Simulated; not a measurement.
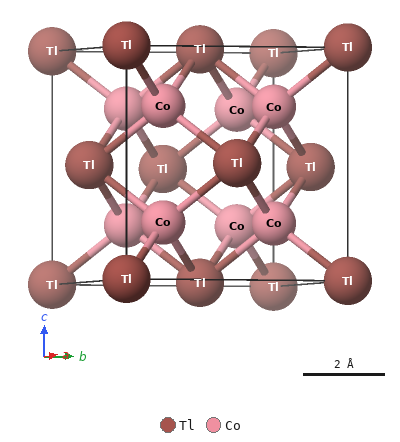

*The structure as given in the input (ball-and-stick view of the cell 4 times as large as that of the calculation, set on its symmetry axes, seen at an oblique angle).*

Near neighbours in the crystal (not all of them lie inside the picture): Tl has 8 Co at 2.50 Å; Co has 4 Tl at 2.50 Å.

**Single-point calculation of TlCo2**

The run: single-point calculation of TlCo2 (Fm-3m, 3 atoms in the cell). Method and program: DFT PBE, scalar-relativistic, plane waves, PAW, spin-polarised.

The structure was made by swapping elements on the sites of another compound; it need not be a known phase. It belongs to a series of runs on one base structure; here: fluorite type (Fm-3m, No. 225). Figures and captions count atoms from 1; the log counts them from 0 in places.

### The input
```yaml
crystal:
  lattice:
    - [0.0, 2.8867869118, 2.8867869118]
    - [2.8867869118, 0.0, 2.8867869118]
    - [2.8867869118, 2.8867869118, 0.0]
  atoms:
    - { symbol: Tl, position: [0.0, 0.0, 0.0] }
    - { symbol: Co, position: [0.25, 0.25, 0.25], spin: 3.0 }
    - { symbol: Co, position: [0.75, 0.75, 0.75], spin: 3.0 }
basis:
  ecutwfc: 420
kpoints:
  mp_grid: { grid: [6, 6, 6] }
hamiltonian:
  xc: pbe
scf:
  occupations: { method: gaussian, width: 0.1 }
  lower_state_search: "off"
output:
  forces: true
  stress: true
  eigenvalues: true
  populations: true
magnetization:
  spin_polarized: true
```

Run on 1 thread of Arm Neoverse V2, 24 GiB of memory available, shared host.

Launched with:
```bash
dft run input.yaml --threads 1 --pin off --max-ram 2560MiB --backend cpu --events-out ev --progress --plain --runs-dir out
```

### Output
```
Engine: dft, aarch64-unknown-linux-gnu
Pseudopotentials: kind: paw
Pseudopotential: Tl, paw, valence charge 13, recommended cutoff 420 eV (normal), Tl.paw
Pseudopotential: Co, paw, valence charge 17, recommended cutoff 420 eV (normal), Co.paw
Functional definition: PBE
  parameter kappa = 0.804
  parameter beta = 0.06672455060314922
  exchange = pbe_x(kappa = kappa, mu = beta*pi^2/3)
  correlation = pbe_c(beta = beta)
Crystal: 3 atoms, lattice volume = 48.114 Å³
Basis set: ecut = 420 eV, 941 PW (Γ), exchange–correlation on 60×60×60 points (8 copies of the dense FFT grid, shifted against one another)
Bands: 32, of which v1, the nominal top of the filled ones, is band 24 counted from 1 (23 counted from 0)
Symmetry: 48 space group operations
Space group: Fm-3m (ITA 225), of the structure as read, at distance tolerance 3.6e-5 Å
Magnetic group: BNS 225.116 (UNI 1618), of the structure as read, at distance tolerance 3.6e-5 Å
k-points: 16 of 216
Non-local potential: Tl, projectors of the file, l = 0: 2, l = 1: 2, l = 2: 2, l = 3: 1
Non-local potential: Co, projectors of the file, l = 0: 3, l = 1: 2, l = 2: 3, l = 3: 1
PAW form: soft (Blöchl's): semilocal exchange-correlation on the pseudo side does not see the compensation charge
PAW one-centre angular grid: Tl, 590 points (default); XC on 64 Gauss nodes
PAW one-centre angular grid: Co, 590 points (default); XC on 64 Gauss nodes
Initial density: superposition of atomic densities (chi_scale 0.1, normalization cell)
Starting moments: Σ|m| = 6 μB on 2 of 3 sites
Initial wavefunctions: pseudopotential atomic-orbital guess
Functional: x = pbe(κ = 0.804, μ = 0.2195149727645171), c = pbe(β = 0.06672455060314922)
SCF iter   1: F=—  HF=-21693.485335 eV  |F-HF|=—  |Δ(HF+E_count)|=         —  Δρ=1.79e-1 (↑6.21e-2 ↓1.79e-1)  dr2=7.62e0  dr2_m=6.03e0  M=2.881 μB ∫|m|=3.274 μB  β_m=0.30  ethr=3.10e-3  ⟨swp⟩=6.2  Hψ=3969  notcnv=0
preconditioner: auto → Kerker (q_TF=auto, 2.718 Å⁻¹)  [metal: Δε(μ)=0.076 eV  Ē_g=11.487 eV  σ=0.100 eV  W_gap=0.37  n_scr=14 (ndim 8)  ℏωp=29.8 eV  f_vac=0.000  D(μ)=5.79/eV (n_scr^D=64)]
spin=Collinear: Kerker preconditioning applied to the charge; magnetization (m = ρ↑ − ρ↓) channel mixes plain (no charge-response kernel on spin).
SCF iter   2: F=—  HF=-21692.559611 eV  |F-HF|=—  |Δ(HF+E_count)|=   9.26e-1  Δρ=1.02e-1 (↑1.02e-1 ↓7.66e-2)  dr2=6.25e-1  dr2_m=3.37e0  M=3.567 μB ∫|m|=3.981 μB  β_m=0.30  ethr=3.10e-3  ⟨swp⟩=2.6  Hψ=1947  notcnv=0  defer=65
Mixer restart at iter 2: flushing history
spin-set hold released at iteration 2 (the charge has settled, or the pull on large starting moments outlasts its swing): the magnetisation degrees of freedom join the quasi-Newton model from the next iteration; the mixer history was flushed
SCF iter   3: F=—  HF=-21692.680230 eV  |F-HF|=—  |Δ(HF+E_count)|=   1.21e-1  Δρ=8.40e-2 (↑7.54e-2 ↓8.40e-2)  dr2=5.06e-1  dr2_m=2.73e0  M=3.169 μB ∫|m|=3.638 μB  β_m=0.65  ethr=1.33e-3  ⟨swp⟩=2.5  Hψ=1627  notcnv=0  defer=66
SCF iter   4: F=—  HF=-21693.303741 eV  |F-HF|=—  |Δ(HF+E_count)|=   6.24e-1  Δρ=6.64e-2 (↑6.64e-2 ↓2.72e-2)  dr2=2.11e0  dr2_m=1.85e-1  M=2.883 μB ∫|m|=3.342 μB  β_m=0.63  ethr=1.08e-3  ⟨swp⟩=3.1  Hψ=1889  notcnv=0  defer=66
SCF iter   5: F=—  HF=-21693.052547 eV  |F-HF|=—  |Δ(HF+E_count)|=   2.51e-1  Δρ=9.62e-3 (↑8.96e-3 ↓9.62e-3)  dr2=1.08e-1  dr2_m=4.14e-3  M=2.179 μB ∫|m|=2.603 μB  β_m=0.79  ethr=1.08e-3  ⟨swp⟩=2.2  Hψ=1977  notcnv=0  defer=66
SCF iter   6: F=—  HF=-21693.049581 eV  |F-HF|=—  |Δ(HF+E_count)|=   2.97e-3  Δρ=1.42e-3 (↑1.42e-3 ↓1.23e-3)  dr2=2.38e-3  dr2_m=1.90e-4  M=2.172 μB ∫|m|=2.537 μB  β_m=0.85  ethr=2.29e-4  ⟨swp⟩=2.5  Hψ=1550  notcnv=0  defer=66
SCF iter   7: F=—  HF=-21693.050318 eV  |F-HF|=—  |Δ(HF+E_count)|=   7.37e-4  Δρ=1.39e-3 (↑8.46e-4 ↓1.39e-3)  dr2=1.67e-3  dr2_m=4.42e-5  M=2.169 μB ∫|m|=2.520 μB  β_m=0.92  ethr=5.05e-6  ⟨swp⟩=2.0  Hψ=1483  notcnv=0  defer=66
SCF iter   8: F=—  HF=-21693.050264 eV  |F-HF|=—  |Δ(HF+E_count)|=   5.35e-5  Δρ=6.46e-4 (↑2.05e-4 ↓6.46e-4)  dr2=2.17e-4  dr2_m=4.52e-5  M=2.173 μB ∫|m|=2.521 μB  β_m=0.86  ethr=3.55e-6  ⟨swp⟩=1.0  Hψ=958  notcnv=0  defer=66
SCF iter   9: F=—  HF=-21693.050262 eV  |F-HF|=—  |Δ(HF+E_count)|=   2.67e-6  Δρ=2.13e-4 (↑2.13e-4 ↓9.31e-5)  dr2=4.19e-5  dr2_m=2.83e-6  M=2.174 μB ∫|m|=2.519 μB  β_m=0.93  ethr=4.62e-7  ⟨swp⟩=2.0  Hψ=1214  notcnv=0  defer=66
SCF iter  10: F=—  HF=-21693.050271 eV  |F-HF|=—  |Δ(HF+E_count)|=   9.18e-6  Δρ=1.19e-4 (↑1.19e-4 ↓3.34e-5)  dr2=8.18e-6  dr2_m=1.01e-6  M=2.173 μB ∫|m|=2.517 μB  β_m=0.96  ethr=8.91e-8  ⟨swp⟩=2.0  Hψ=1129  notcnv=0  defer=66
SCF iter  11: F=—  HF=-21693.050271 eV  |F-HF|=—  |Δ(HF+E_count)|=   1.22e-7  Δρ=5.50e-5 (↑5.50e-5 ↓2.34e-5)  dr2=2.00e-6  dr2_m=1.27e-7  M=2.173 μB ∫|m|=2.517 μB  β_m=0.98  ethr=1.74e-8  ⟨swp⟩=1.1  Hψ=962  notcnv=0  defer=66
SCF iter  12: F=-21693.050271 eV  HF=-21693.050271 eV  |F-HF|=3.44e-8  |Δ(HF+E_count)|=   1.02e-7  Δρ=7.97e-6 (↑7.97e-6 ↓3.78e-6)  dr2=4.75e-8  dr2_m=2.60e-9  M=2.173 μB ∫|m|=2.517 μB  ethr=2.13e-10  ⟨swp⟩=8.6  Hψ=4511  notcnv=0
SCF 1 converged in 12 iterations: F = -21693.050271 eV  dr2 = 4.75e-8
  greatest PAW one-centre occupation: 1.002 electrons in one spin orbital (limit 2), on the Co atom at site 2 (counted from 0), in its partial waves of l = 1
```

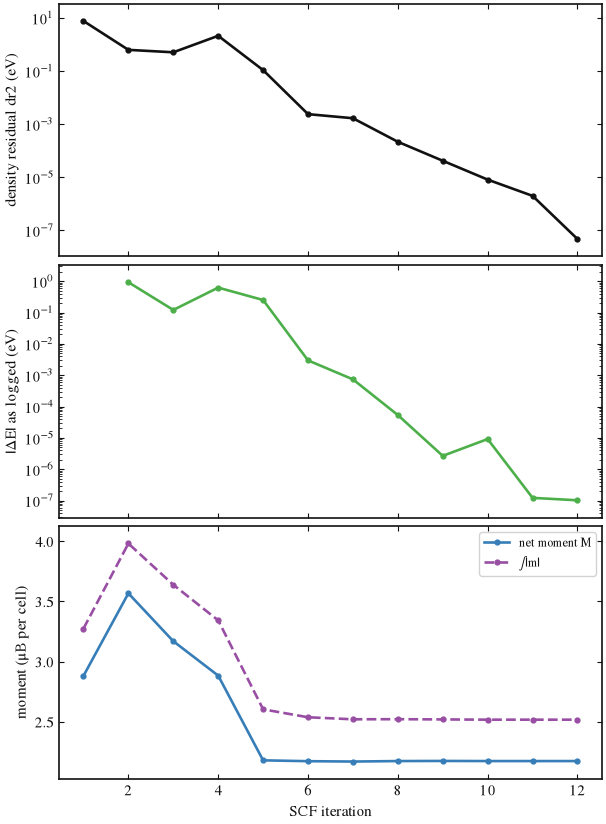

*Convergence of the self-consistent field: density residual dr2, size of the energy change and magnetic moment against the SCF iteration.*

The residual comes down, with one marked jump up, by a factor of about 4, at step 4. The net moment goes from 2.9 to 2.2 μB per cell, with excursions between 2.2 and 3.6 on the way.

```
SCF converged after 12 iterations
Magnetization: 2.1730 μB (24.5865 up, 22.4135 down)
Absolute magnetization: 2.5229 μB (∫|ρ↑−ρ↓|, with the PAW one-centre terms)
Spin contamination: 0.0488 ħ² per cell (⟨S²⟩ above its minimum at these occupations)
Per-site moments (μB) at R_I (Å): [(-0.01574844773573542, 1.0312627053841315), (1.1554717265544772, 1.0312627053841315), (1.1554717265544774, 1.0312627053841315)]
Free energy (F): -21693.050271 eV
Harris-Foulkes:  -21693.050271 eV  (|F-HF|=3.44e-8)
Internal energy: -21693.020280 eV  (E = F + TS)
E sigma→0 (E₀):  -21693.035275 eV
Entropy (-TS):   -0.029991 eV (-9.997 meV/atom)
Fermi energy:    14.358156 eV
--- Per-component energies (eV) ---
  E_band       = -560.939469
  E_kinetic    = 1245.826262
  E_local      = -7747.346404  (includes V_loc(G=0)·N_el)
  E_nonlocal   = 1242.991533
  E_hartree    = 3260.770145
  E_xc         = -546.108658
  E_vxc        = -549.565295  (∫ρ·V_xc dr)
  E_paw        = -13208.712785  (= ΣΔE_a)
  E_vpaw       = -1274.364000  (= ΣTr[D̂ρ^β])
  E_aug_tail   = 0.000203  (compensation charges beyond the density's cutoff)
  E_ewald      = -5940.440575
  E_smearing   = -0.029991  (= −TS)
  E_closure    = -0.000000  (closes the sum)
  Σ components = -21693.050271   (vs F -21693.050271, Δ=0.00e0)
--- Forces (eV/Å), atoms counted from 1 ---
  atom   1  Tl    -0.00000000     0.00000000     0.00000000
  atom   2  Co    -0.00000000     0.00000000     0.00000000
  atom   3  Co     0.00000000     0.00000000     0.00000000
  max |Σ_I F_I| component: 3.70e-17 eV/Å
--- Stress (GPa, compression-positive) ---
       12.180219      -0.000000      -0.000000
       -0.000000      12.180219      -0.000000
        0.000000       0.000000      12.180219
  P = ⅓ Tr σ = 12.1802 GPa (121.802 kbar)
--- Band table (eV; the first three rows and the last of 32) ---
  k-point 0 ↑: bands = ["-80.7920", "-80.7848", "-44.1221", "-44.1221", "-44.1221", "-44.0933", "-44.0933", "-44.0933", "2.5263", "2.5263", "2.5263", "2.8018", "2.8018", "4.2596", "11.2881", "11.2881", "11.2881", "12.1181", "12.1181", "13.3385", "13.3385", "13.3385", "13.8179", "13.8179", "20.9750", "21.0901", "21.0901", "21.0901", "21.3600", "21.3600", "21.3600", "22.9735"]
  k-point 1 ↑: bands = ["-80.7915", "-80.7852", "-44.1202", "-44.1202", "-44.1200", "-44.0956", "-44.0952", "-44.0952", "2.5140", "2.5412", "2.5412", "2.8131", "2.8131", "4.6346", "11.1258", "11.3992", "11.3992", "12.1718", "12.1718", "13.1539", "13.2585", "13.2585", "13.6600", "13.6600", "17.2752", "19.8223", "19.8223", "20.8360", "22.4870", "22.4870", "23.2735", "23.7719"]
  k-point 2 ↑: bands = ["-80.7901", "-80.7865", "-44.1149", "-44.1149", "-44.1148", "-44.1013", "-44.1005", "-44.1005", "2.4751", "2.5639", "2.5639", "2.8441", "2.8441", "5.6639", "10.5101", "11.6605", "11.6605", "12.3581", "12.3581", "12.8140", "13.0310", "13.0310", "13.2764", "13.2764", "14.4027", "18.9913", "18.9913", "20.7505", "22.2016", "22.2016", "22.5036", "26.2368"]
  k-point 15 ↓: bands = ["-79.4533", "-79.4522", "-42.8229", "-42.8202", "-42.8104", "-42.7927", "-42.7831", "-42.7815", "2.4275", "2.5879", "2.6792", "2.7271", "2.9176", "7.3241", "10.3838", "11.9809", "12.9523", "13.0426", "13.3440", "13.4460", "14.0086", "14.2243", "14.2487", "14.5081", "14.5714", "15.4123", "15.4449", "21.7231", "21.8040", "25.6327", "25.7821", "30.0807"]
--- Löwdin populations: 3 sites ---
  site symbol       q [e]    m [muB]
     0     Tl     13.8496    -0.1462
     1     Co     16.4436     1.1765
     2     Co     16.4436     1.1765
  spilling = 0.005601 (of n_electrons = 47.000000)
```

### File populations.tsv
```
# site	symbol	l	j	q_up	q_dn
# orbitals = lowdin
# n_electrons = 47.000000
# spilling = 0.005601
0	Tl	0_6S	-	0.716718	0.709726
0	Tl	1_6P	-	1.166964	1.344911
0	Tl	2_5D	-	4.967980	4.943252
1	Co	0_3S	-	0.984131	0.984789
1	Co	0_4S	-	0.252183	0.246503
1	Co	1_3P	-	2.995254	2.995451
1	Co	2_3D	-	4.578465	3.406837
2	Co	0_3S	-	0.984131	0.984789
2	Co	0_4S	-	0.252183	0.246503
2	Co	1_3P	-	2.995254	2.995451
2	Co	2_3D	-	4.578465	3.406837
```

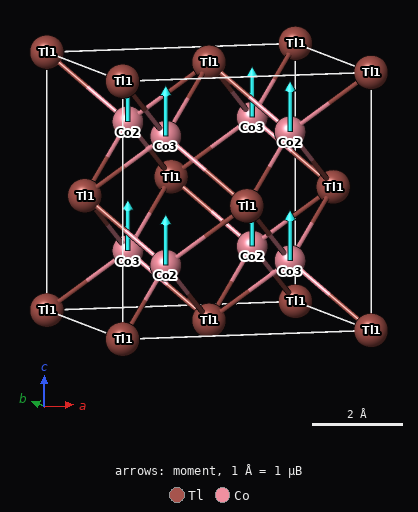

*Magnetic moments of the sites as teal arrows (ball-and-stick view of the cell 4 times as large as that of the calculation, set on its symmetry axes, seen slightly off an axis; atoms are numbered from 1 in the order of the input); small moments hardly show. The run is collinear, so the axis drawn is arbitrary.*

Site moments: Co2, Co3 (1.16 μB). They are counted near the atoms and needn't add up to the moment of the cell.

### Results in brief

- outcome: converged
- space group (tolerance 0.01 Å): Fm-3m (225)
- electrons treated: 47
- free energy: −21693.0503 eV
- Fermi energy: 14.358 eV
- gap on the k-point mesh: none (metallic)
- net moment of the cell: 2.17 μB
- integrated absolute moment: 2.52 μB
- pressure: 12.18 GPa
- largest force (length of the vector): under 0.001 eV/Å
- wall time: 4 s
- peak memory: 0.32 GiB

Spin–orbit coupling is left out, which matters for Tl. The cell is under a pressure of 12.2 GPa at this level, so it is not at its equilibrium volume.
